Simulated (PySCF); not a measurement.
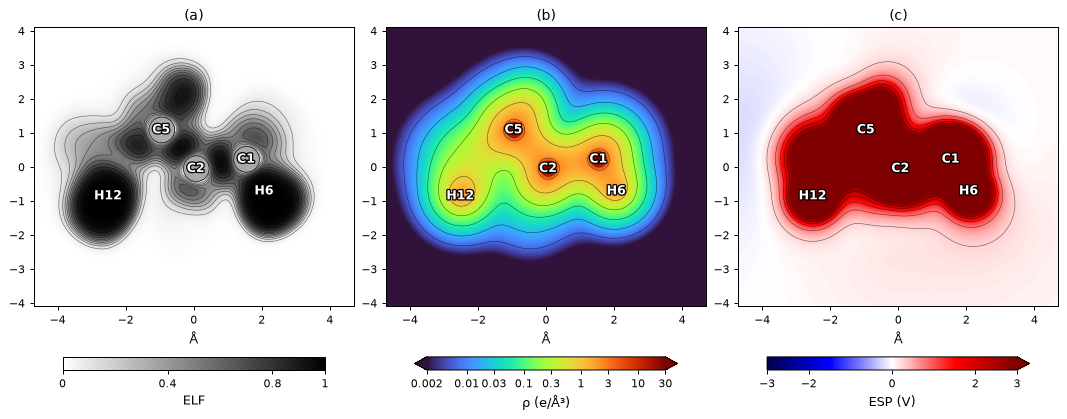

Figure. C$_{4}$H$_{9}$P (SMILES CC1CPC1). (a) ELF; (b) electron density; (c) electrostatic potential on the plane of atoms C1, C2 and C5. Grey discs cover the atomic cores in the ELF map.

Geometry: GFN2-xTB, normal-mode sample at 300 K.

Level of theory: PBE0/pcSseg-1, SCF density, gas phase, non-relativistic in PySCF 2.14.0.

The calculation's input:

```
{"job": {"kind": "nmr", "xc": "PBE0", "basis": "pcSseg-1"}, "charge": 0, "multiplicity": 1}
C     -1.654853     0.087270    -0.326092
C     -0.162508    -0.088441    -0.332362
C      0.678146     1.066245     0.051624
P      2.070208    -0.002695     0.709803
C      0.530009    -1.004599     0.670440
H     -1.911720     0.877898    -1.017109
H     -2.186062    -0.792984    -0.691266
H     -2.023360     0.476131     0.628074
H     -0.040735    -0.428488    -1.362371
H      0.212639     1.637762     0.855066
H      0.918746     1.825178    -0.667047
H      2.521865    -0.217498    -0.607358
H     -0.040874    -0.940043     1.605398
H      0.739058    -2.063284     0.500453
```

Launched as:

```sh
OMP_NUM_THREADS=1 python probes_run.py task.json out
```

Q: Describe what can be read from this map.

A: The plane passes through C and H nuclei.
C–C (1.50 Å): ρ is about 1.7 e/Å³ halfway; the ELF peaks at about 0.95 between the atoms (a covalent bond).
C–H (1.08 Å): the density is about 2 e/Å³ at the midpoint; the ELF climbs to about 1 towards the hydrogen, as it does in any bond to H (a covalent bond by its length).
C–C (1.52 Å): the density is about 1.6 e/Å³ at the midpoint; the ELF peaks at about 0.95 between the atoms: localised, covalent bonding.
The potential has no marked negative region in this plane.

The PBE0/pcSseg-1 NMR shielding run behind this (14 atoms in its input) needed 52 s (wall time) on one thread (processor not recorded).
